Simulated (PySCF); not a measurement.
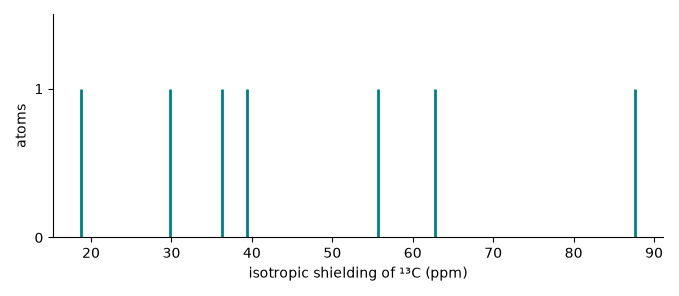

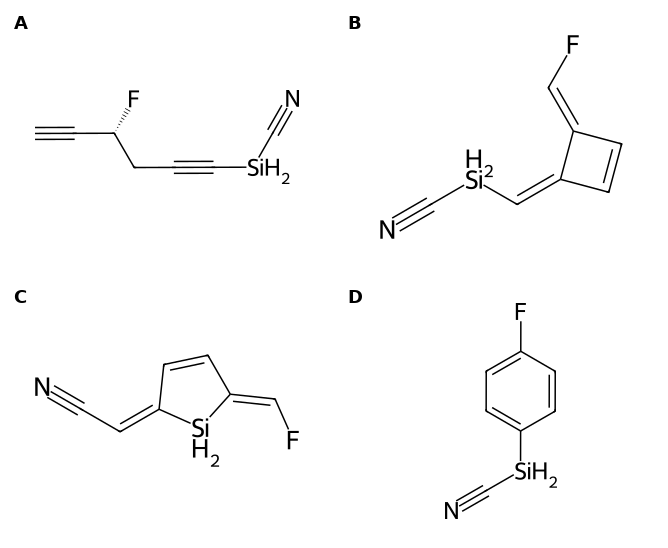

The sticks are computed shieldings of one of the molecules, for one fixed geometry (GFN2-xTB) with near-equal lines merged to their mean. Low shielding means a high chemical shift. Method: GIAO PBE0/pcSseg-1 NMR shielding, non-relativistic, gas phase (PySCF 2.14.0).

Question: Match the spectrum to a structure.

Answer: B, `N#C[SiH2]/C=C1C=CC/1=C\F`. Its 7 C atoms give lines at 18.7, 29.8, 36.2, 39.4, 55.7, 62.8, 87.6 ppm.

The geometry is semi-empirical. Around Si such bond lengths and angles can be off by a tenth of an ångström or more and by several degrees, and values that hang on the shape move with them.

Timing: 4 timed runs behind this (PBE0/pcSseg-1 NMR shielding; inputs of 16 atoms) needed 70 to 94 s of wall time each, on one thread of Arm Neoverse N1. The hosts were shared with other jobs.
